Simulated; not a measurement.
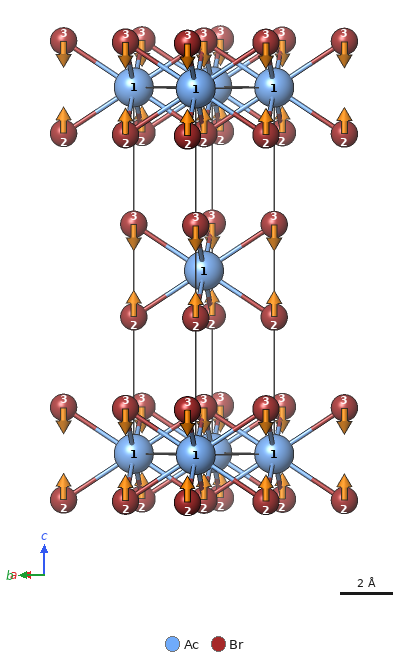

This is a relaxation of solid AcBr2 (built on the MoSi2 type). The starting structure is drawn; orange arrows show the displacements (the part carried along by the change of the cell is left out), magnified 30 times.

Style: ball-and-stick. Shown: the conventional cell (2 times the calculation's cell), from a free direction. Lengths and directions refer to the drawn axes.

Case: volume 35.954 Å^3/atom.

The calculation used DFT PBE, scalar-relativistic, plane waves, PAW. Set-up: plane-wave cutoff 600 eV; k-point mesh 12 × 12 × 12; occupations gaussian; smearing width 0.05 eV; no spin polarisation; cell relaxed at fixed volume; force threshold 0.01 eV/Å; at most 40 steps.

> Atoms of which element are displaced furthest, and by how much?

Bromine: up to 0.035 Å, against 0.000 Å for actinium.

> Describe the change and its energy.

The largest moves relative to the cell, 0.035 Å, are those of Br2 and Br3. Br3 goes along −c. Ac stays in place. The drawn cell changes at constant volume: a = b 3.889 → 3.861 Å (−0.7 %), c 14.260 → 14.467 Å (+1.5 %). Among the contacts that change: Ac1–Br2 3.288 → 3.266 Å. The space group stays I4/mmm (No. 139). After 3 accepted moves (4 points after the start) the energy has fallen by 5.1 meV per cell of the calculation. Largest force component: 0.095 eV/Å at the start, under 0.0001 eV/Å at the end. The pressure goes from −0.63 to 0.05 GPa. At 1 point the geometry stayed and the basis and grid were re-selected for the new cell (energy shift of less than 0.05 meV per cell of the calculation at most each time). The run took 79 s on 2 threads of Arm Neoverse V2 (shared host), peak memory 0.96 GiB.

Limits of the set-up: an odd number of electrons was run without spin polarisation, which fails if the electron would localise.
